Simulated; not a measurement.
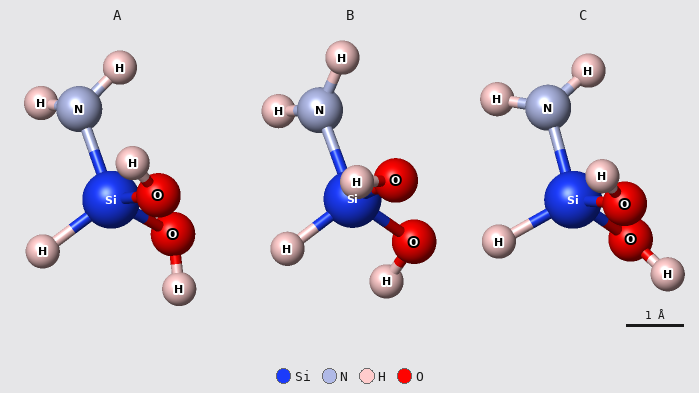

3 geometries from one relaxation of SiNH₅O₂, in shuffled order. Style: ball-and-stick. Shown from a free direction.

The run prepares the start of a later molecular dynamics calculation, from a guessed geometry.

These are results of RKS PBE-D4/def2-SVP, not measurements. (no spin polarisation; force threshold 0.02 eV/Å; at most 40 steps)

> Order the frames from highest to lowest energy.

B, A, C. They are steps 0, 6, 16, at +0.527 eV, +0.038 eV relative to the last. An H atom moves most after the best rigid fit: 1.11 Å. By element the largest moves are H 1.11 Å, O 0.45 Å, Si 0.25 Å, N 0.23 Å. Some distances before and after: N–Si 1.820 → 1.726 Å, H–Si 1.459 → 1.503 Å, H–N 1.060 → 1.023 Å, H–O 1.010 → 0.974 Å. Among the angles between lasting bonds that change: H–N–H 120.0° → 110.8°, O–Si–O 109.5° → 103.3°, N–Si–H 109.5° → 104.9°. Among other motions, groups turn about O–Si by about 120°, O–Si by about 40°. After 14 accepted moves (16 points after the start) the energy has fallen by 0.527 eV. Largest force component: 2.5 eV/Å at the start, 0.018 eV/Å at the end. The line search rejected the trial steps at points 7, 12 of the run, counted from 0.

Timing: the PBE-D4/def2-SVP relaxation behind this (9 atoms in its input) needed 28 s on one thread of Intel Xeon Platinum 8488C (Sapphire Rapids), with a peak memory of 0.14 GiB. The command was `dft run input.yaml --threads 1 --pin off --max-ram 2048MiB --backend cpu --events-out ev --progress --plain --runs-dir out`. The host was shared, and the program was a development build.
